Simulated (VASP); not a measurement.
# Band edges against the vacuum: SiC(110)

Where do the bulk band edges lie against the vacuum outside SiC(110)? The crystal is strained by +1 % in the plane, against this functional's own lattice.

Main program and level: VASP 6.6.1; PBE; plane waves and PAW (Si, C), in the first sound run; inputs show where later runs differ.

### Step 1. Starting point

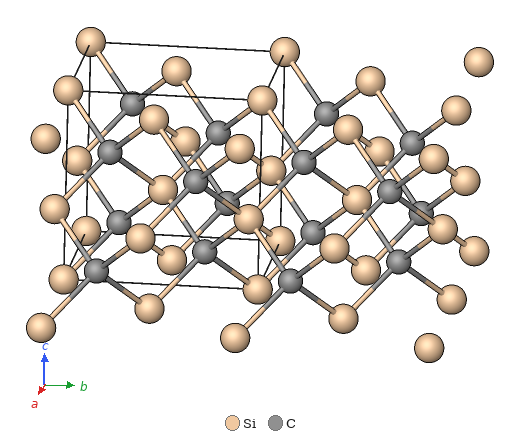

The starting structure, seen slightly off an axis (silicon light orange, carbon grey). 2×2×1 cells are drawn. This picture shows the conventional cell, with its axes. Bonds to atoms that aren't drawn are left out. Some periodic images of atoms are drawn too.

### Step 2. Relaxing the bulk crystal

First cell and atoms are relaxed at a raised cutoff, so that later runs start from this functional's own cell.

INCAR reads:

```
SYSTEM = SiC
PREC = Accurate
ENCUT = 520
EDIFF = 1E-06
NELM = 120
ISMEAR = 0
SIGMA = 0.03
LREAL = .FALSE.
ALGO = Normal
GGA = PE
NBANDS = 10
LORBIT = 11
LWAVE = .FALSE.
LCHARG = .FALSE.
KPAR = 4
IBRION = 2
NSW = 40
ISIF = 3
EDIFFG = -0.02
POTIM = 0.4
```

POSCAR reads:

```
SiC
1.0
    0.0000000000      2.1800000000      2.1800000000
    2.1800000000      0.0000000000      2.1800000000
    2.1800000000      2.1800000000      0.0000000000
Si C
1 1
Direct
    0.0000000000      0.0000000000      0.0000000000
    0.2500000000      0.2500000000      0.2500000000
```

KPOINTS reads:

```
Automatic mesh
0
Gamma
7 7 7
0 0 0
```

Potentials, in the order of the species: Si and C (PBE family, release 64).

Command:

```bash
mpirun -np 4 vasp_std
```

Log:

```text
[banner, memory and clock lines left out]
running    4 mpi-ranks, on    1 nodes
 distrk:  each k-point on    1 cores,    4 groups
 distr:  one band on    1 cores,    1 groups

 POSCAR found type information on POSCAR SiC
 POSCAR found :  2 types and       2 ions
 LDA part: xc-table for (Slater+PW92), standard interpolation
 POSCAR, INCAR and KPOINTS ok, starting setup
 FFT: planning ... GRIDC
 FFT: planning ... GRID_SOFT
 FFT: planning ... GRID
 WAVECAR not read
 entering main loop
       N       E                     dE             d eps       ncg     rms          rms(c)
DAV:   1     0.353416179075E+01    0.35342E+01   -0.41091E+03   416   0.674E+02
DAV:   2    -0.163110431913E+02   -0.19845E+02   -0.19124E+02   550   0.111E+02
DAV:   3    -0.169060767622E+02   -0.59503E+00   -0.59336E+00   464   0.168E+01
DAV:   4    -0.169086636298E+02   -0.25869E-02   -0.25867E-02   460   0.141E+00
DAV:   5    -0.169086755362E+02   -0.11906E-04   -0.11906E-04   484   0.893E-02    0.880E+00
DAV:   6    -0.151127750990E+02    0.17959E+01   -0.67340E+00   414   0.125E+01    0.389E+00
DAV:   7    -0.150623337003E+02    0.50441E-01   -0.37559E-01   462   0.380E+00    0.178E+00
DAV:   8    -0.150546740108E+02    0.76597E-02   -0.20728E-02   410   0.103E+00    0.163E-01
DAV:   9    -0.150548123866E+02   -0.13838E-03   -0.14769E-03   520   0.234E-01    0.112E-01
DAV:  10    -0.150549207130E+02   -0.10833E-03   -0.21132E-04   440   0.975E-02    0.244E-02
DAV:  11    -0.150549228669E+02   -0.21539E-05   -0.38006E-05   452   0.344E-02    0.579E-03
DAV:  12    -0.150549232727E+02   -0.40584E-06   -0.14698E-06   256   0.833E-03
   1 F= -.15054923E+02 E0= -.15054923E+02  d E =-.150549E+02
 curvature:   0.00 expect dE= 0.000E+00 dE for cont linesearch  0.000E+00
 trial: gam= 0.00000 g(F)=  0.320E-48 g(S)=  0.826E-02 ort = 0.000E+00 (trialstep = 0.100E+01)
 search vector abs. value=  0.826E-02
 bond charge predicted
       N       E                     dE             d eps       ncg     rms          rms(c)
DAV:   1    -0.150592111593E+02   -0.42883E-02   -0.12373E-01   402   0.249E+00    0.391E-01
DAV:   2    -0.150570009022E+02    0.22103E-02   -0.54766E-03   408   0.415E-01    0.195E-01
DAV:   3    -0.150565357211E+02    0.46518E-03   -0.73172E-04   434   0.165E-01    0.544E-02
DAV:   4    -0.150564497232E+02    0.85998E-04   -0.12105E-04   416   0.545E-02    0.232E-02
DAV:   5    -0.150564469452E+02    0.27780E-05   -0.44421E-06   438   0.134E-02    0.146E-02
DAV:   6    -0.150564458459E+02    0.10993E-05   -0.45642E-07   212   0.487E-03    0.375E-03
DAV:   7    -0.150564460703E+02   -0.22444E-06   -0.94653E-08   208   0.194E-03
   2 F= -.15056446E+02 E0= -.15056446E+02  d E =-.152280E-02
 trial-energy change:   -0.001523  1 .order   -0.001599   -0.008265    0.005066
 step:   0.6118(harm=  0.6200)  dis= 0.00000  next Energy=   -15.057434 (dE=-0.251E-02)
 bond charge predicted
       N       E                     dE             d eps       ncg     rms          rms(c)
DAV:   1    -0.150578342982E+02   -0.13885E-02   -0.18790E-02   402   0.976E-01    0.152E-01
DAV:   2    -0.150575056734E+02    0.32862E-03   -0.81485E-04   408   0.161E-01    0.758E-02
DAV:   3    -0.150574384200E+02    0.67253E-04   -0.11259E-04   432   0.647E-02    0.206E-02
DAV:   4    -0.150574278555E+02    0.10565E-04   -0.18059E-05   414   0.211E-02    0.919E-03
DAV:   5    -0.150574281249E+02   -0.26944E-06   -0.65715E-07   200   0.522E-03
   3 F= -.15057428E+02 E0= -.15057428E+02  d E =-.250485E-02
 curvature:  -0.31 expect dE=-0.356E-07 dE for cont linesearch -0.356E-07
 trial: gam=-0.00372 g(F)=  0.496E-48 g(S)=  0.115E-06 ort = 0.308E-04 (trialstep = 0.922E+00)
 search vector abs. value=  0.102E-09
 reached required accuracy - stopping structural energy minimisation
```

Wall time 4.4 s (4 MPI ranks of AMD EPYC 7R43, shared host); peak memory 0.42 GiB; 14 s of CPU time.

Lines that name or quote the potential files are left out of all logs, and their timing lines are given in words.

Parts of OUTCAR (step 2):

```text
ion  position               nearest neighbor table
   1  0.000  0.000  0.000-   2 1.89   2 1.89   2 1.89   2 1.89
   2  0.250  0.250  0.250-   1 1.89   1 1.89   1 1.89   1 1.89

  LATTYP: Found a face centered cubic cell.
 ALAT       =     4.3600000000

 Subroutine GETGRP returns: Found 24 space group operations
 (whereof 24 operations were pure point group operations)

The static configuration has the point symmetry T_d .

 Found     20 irreducible k-points:

   k-points           NKPTS =     20   k-points in BZ     NKDIM =     20   number of bands    NBANDS=     10

   dimension x,y,z NGX =    24 NGY =   24 NGZ =   24
   dimension x,y,z NGXF=    48 NGYF=   48 NGZF=   48

   ENCUT  =  520.0 eV  38.22 Ry    6.18 a.u.   5.73  5.73  5.73*2*pi/ulx,y,z

   NELECT =       8.0000    total number of electrons

 k-points in reciprocal lattice and weights: Automatic mesh
   0.00000000  0.00000000  0.00000000       0.003
   0.14285714  0.00000000  0.00000000       0.023
   0.28571429  0.00000000  0.00000000       0.023
   0.42857143  0.00000000  0.00000000       0.023
   0.14285714  0.14285714  0.00000000       0.017
   0.28571429  0.14285714  0.00000000       0.070
   0.42857143  0.14285714  0.00000000       0.070
  -0.42857143  0.14285714  0.00000000       0.070
  -0.28571429  0.14285714  0.00000000       0.070
[...]
-0.42857143  0.42857143  0.14285714       0.070
  -0.28571429  0.42857143  0.14285714       0.070

 average (electrostatic) potential at core
       1 -80.5751       2 -44.9857

 E-fermi :   8.1719

 k-point     1 :       0.0000    0.0000    0.0000
  band No.  band energies     occupation
      1      -7.3441      2.00000
      2       7.9452      2.00000
      3       7.9452      2.00000
      4       7.9452      2.00000
      5      14.0063      0.00000
      6      15.1487      0.00000
      7      15.1487      0.00000
      8      15.1487      0.00000
      9      22.3637      0.00000
    ...

 k-point     2 :       0.1429    0.0000    0.0000
  band No.  band energies     occupation
      1      -6.9515      2.00000
      2       6.0988      2.00000
      3       7.6918      2.00000
      4       7.6918      2.00000
      5      14.2335      0.00000
      6      15.5739      0.00000
      7      15.5739      0.00000
      8      15.8582      0.00000
      9      21.0021      0.00000
    ...

 k-point     3 :       0.2857    0.0000    0.0000
  band No.  band energies     occupation
      1      -5.8168      2.00000
      2       2.8623      2.00000
      3       7.2317      2.00000
      4       7.2317      2.00000
      5      13.6612      0.00000
      6      15.6797      0.00000
      7      15.6797      0.00000
      8      17.4835      0.00000
      9      21.3660      0.00000
    ...

  Total        0.0014093      0.0014093      0.0014093      0.0000000      0.0000000     -0.0000000
  in kB        0.1075251      0.1075251      0.1075251      0.0000000      0.0000000     -0.0000000
  external PRESSURE =       0.1075251 kB  Pullay stress =       0.0000000 kB

  energy-cutoff  :      520.00
  volume of cell :       21.00
      direct lattice vectors                 reciprocal lattice vectors
    -0.000000000  2.189724325  2.189724325    -0.228339245  0.228339245  0.228339245
     2.189724325  0.000000000  2.189724325     0.228339245 -0.228339245  0.228339245
     2.189724325  2.189724325 -0.000000000     0.228339245  0.228339245 -0.228339245

 POSITION                                       TOTAL-FORCE (eV/Angst)
 -----------------------------------------------------------------------------------
     -0.00000      0.00000      0.00000        -0.000000     -0.000000     -0.000000
      1.09486      1.09486      1.09486         0.000000      0.000000      0.000000
 -----------------------------------------------------------------------------------
    total drift:                                0.000000      0.000000      0.000000

  FREE ENERGIE OF THE ION-ELECTRON SYSTEM (eV)
  ---------------------------------------------------
  free  energy   TOTEN  =       -15.0574281249 eV

  energy  without entropy=      -15.0574281249  energy(sigma->0) =      -15.05742812

 reached required accuracy - stopping structural energy minimisation

 total charge
# of ion       s       p       d       tot
------------------------------------------
    1        0.706   0.961   0.000   1.667
    2        0.835   1.696   0.000   2.531
--------------------------------------------------
tot          1.542   2.657   0.000   4.199

[... 3 further parts left out ...]
```

The run keeps the 24 symmetry operations of its start, so it cannot find a distortion of lower symmetry.

Step by step:

```csv
step,energy less that of the first step (eV),largest force (eV/Å),pressure (GPa),volume (Å³)
1,0.0000,0.0000,2.92,20.72
2,-0.0015,0.0000,-1.75,21.18
3,-0.0025,0.0000,0.01,21.00
```

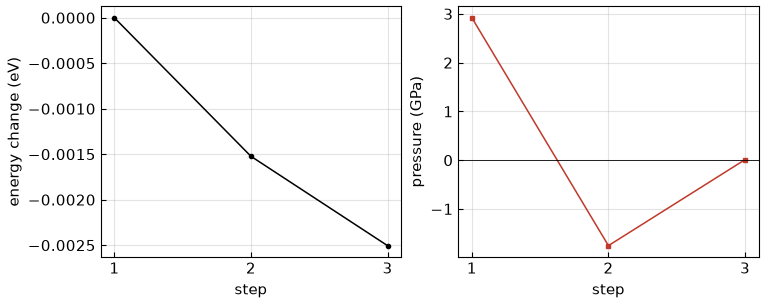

Energy and pressure along the relaxation.

```csv
"conventional cell, symmetrised",before,after,change
a (Å),4.360,4.379,+0.4 %
b (Å),4.360,4.379,+0.4 %
c (Å),4.360,4.379,+0.4 %
volume (Å³/atom),10.36,10.50,+1.3 %
```

Final coordinates:

```xyz
2
Lattice="0.0000 2.1897 2.1897 2.1897 0.0000 2.1897 2.1897 2.1897 0.0000" Properties=species:S:1:pos:R:3 pbc="T T T"
Si    0.0000    0.0000    0.0000
C     1.0949    1.0949    1.0949
```

Numbers from this step:

| Property | Result |
| --- | --- |
| electronic cycles | 24 |
| electrons | 8 |
| free energy (TOTEN) | -15.06 eV |
| Fermi energy | 8.172 eV |

The run ended after 3 ionic steps, 0.003 eV below its first step, once forces and stress met EDIFFG = -0.02.

### Step 3. Band edges of the bulk

A static run of the unstrained bulk, for comparison; the line-up uses the strained bulk below.

INCAR reads:

```
SYSTEM = SiC
PREC = Normal
ENCUT = 440
EDIFF = 1E-06
NELM = 120
ISMEAR = 0
SIGMA = 0.03
LREAL = .FALSE.
ALGO = Normal
GGA = PE
NBANDS = 10
LORBIT = 11
LWAVE = .FALSE.
LCHARG = .FALSE.
KPAR = 4
```

POSCAR reads:

```
SiC
1.0
    0.0000000000      2.1897243251      2.1897243251
    2.1897243251      0.0000000000      2.1897243251
    2.1897243251      2.1897243251      0.0000000000
Si C
1 1
Direct
    0.0000000000      0.0000000000      0.0000000000
    0.2500000000      0.2500000000      0.2500000000
```

KPOINTS reads:

```
Automatic mesh
0
Gamma
17 17 17
0 0 0
```

Command:

```bash
mpirun -np 4 vasp_std
```

Log:

```text
[... set-up lines as in an earlier step ...]
 entering main loop
       N       E                     dE             d eps       ncg     rms          rms(c)
DAV:   1     0.143742905944E+01    0.14374E+01   -0.36756E+03  3476   0.587E+02
DAV:   2    -0.163410139797E+02   -0.17778E+02   -0.17009E+02  4348   0.102E+02
DAV:   3    -0.168719154607E+02   -0.53090E+00   -0.52994E+00  3926   0.156E+01
DAV:   4    -0.168739564522E+02   -0.20410E-02   -0.20409E-02  3756   0.121E+00
DAV:   5    -0.168739659095E+02   -0.94573E-05   -0.94573E-05  3910   0.756E-02    0.865E+00
DAV:   6    -0.151177690695E+02    0.17562E+01   -0.66851E+00  3430   0.124E+01    0.383E+00
DAV:   7    -0.150712026234E+02    0.46566E-01   -0.35734E-01  3934   0.370E+00    0.177E+00
DAV:   8    -0.150637103739E+02    0.74922E-02   -0.20220E-02  3404   0.101E+00    0.162E-01
DAV:   9    -0.150638425539E+02   -0.13218E-03   -0.14866E-03  4392   0.232E-01    0.112E-01
DAV:  10    -0.150639519005E+02   -0.10935E-03   -0.21312E-04  3646   0.968E-02    0.240E-02
DAV:  11    -0.150639540959E+02   -0.21954E-05   -0.38476E-05  3804   0.342E-02    0.582E-03
DAV:  12    -0.150639544953E+02   -0.39936E-06   -0.14866E-06  2040   0.827E-03
   1 F= -.15063954E+02 E0= -.15063954E+02  d E =-.193830E-27
```

Elapsed: 5 s, on 4 MPI ranks; peak memory 0.36 GiB.

From OUTCAR (step 3):

```text
  LATTYP: Found a face centered cubic cell.
 ALAT       =     4.3794486502

The static configuration has the point symmetry T_d .

 Found    165 irreducible k-points:

   k-points           NKPTS =    165   k-points in BZ     NKDIM =    165   number of bands    NBANDS=     10

   dimension x,y,z NGX =    16 NGY =   16 NGZ =   16
   dimension x,y,z NGXF=    32 NGYF=   32 NGZF=   32

   ENCUT  =  440.0 eV  32.34 Ry    5.69 a.u.   5.30  5.30  5.30*2*pi/ulx,y,z

   NELECT =       8.0000    total number of electrons

 E-fermi :   8.1589

 k-point     1 :       0.0000    0.0000    0.0000
  band No.  band energies     occupation
      1      -7.3462      2.00000
      2       7.9417      2.00000
      3       7.9420      2.00000
      4       7.9420      2.00000
      5      14.0023      0.00000
      6      15.1484      0.00000
      7      15.1484      0.00000
      8      15.1484      0.00000
      9      22.3644      0.00000
    ...

 k-point     2 :       0.0588    0.0000    0.0000
  band No.  band energies     occupation
      1      -7.2792      2.00000
      2       7.5632      2.00000
      3       7.8940      2.00000
      4       7.8942      2.00000
      5      14.1690      0.00000
      6      15.1934      0.00000
      7      15.2392      0.00000
      8      15.2392      0.00000
      9      21.9301      0.00000
    ...

  Total       -0.0370614     -0.0370614     -0.0370614      0.0000000      0.0000000      0.0000000
  in kB       -2.8277071     -2.8277071     -2.8277071      0.0000000      0.0000000      0.0000000
  external PRESSURE =      -2.8277071 kB  Pullay stress =       0.0000000 kB

  energy-cutoff  :      440.00
  volume of cell :       21.00
      direct lattice vectors                 reciprocal lattice vectors
     0.000000000  2.189724325  2.189724325    -0.228339245  0.228339245  0.228339245
     2.189724325  0.000000000  2.189724325     0.228339245 -0.228339245  0.228339245
     2.189724325  2.189724325  0.000000000     0.228339245  0.228339245 -0.228339245

 POSITION                                       TOTAL-FORCE (eV/Angst)
 -----------------------------------------------------------------------------------
      0.00000      0.00000      0.00000        -0.000000     -0.000000     -0.000000
      1.09486      1.09486      1.09486         0.000000      0.000000      0.000000
 -----------------------------------------------------------------------------------
    total drift:                                0.000001      0.000001      0.000001

  FREE ENERGIE OF THE ION-ELECTRON SYSTEM (eV)
  ---------------------------------------------------
  free  energy   TOTEN  =       -15.0639544953 eV

  energy  without entropy=      -15.0639544953  energy(sigma->0) =      -15.06395450

 total charge
# of ion       s       p       d       tot
------------------------------------------
    1        0.707   0.961   0.000   1.667
    2        0.838   1.696   0.000   2.534
--------------------------------------------------
tot          1.544   2.657   0.000   4.201

[... 1 part as in an earlier step ...]

[... 7 further parts left out ...]
```

The gap is read on the k-mesh alone, so it is an upper bound where the band edges lie off the mesh.

Numbers from this step:

```
electronic cycles              : 12
Fermi energy                   : 8.159 eV
metallic                       : no
gap on the k-mesh              : 1.411 eV
least direct gap on the k-mesh : 4.549 eV
```

[end of part 1 of 4]

[Lines on the potential files, build, host, timing and source positions are cut from VASP's logs without a mark.]

[Logs are printed without paths, hosts, clocks, repeated set-up lines and the standing remarks that a program may print on its own settings, such as how far it seeks lower states.]

[Hosts, paths, dates, database ids (printed as entryN), source tags and the programs' standing remarks are cut or masked in the printed files.]

[Runs that stopped without an error message from VASP are left out.]

[In band tables of VASP the shares of atoms and orbitals are scaled to a sum of 1 inside the atoms' spheres.]
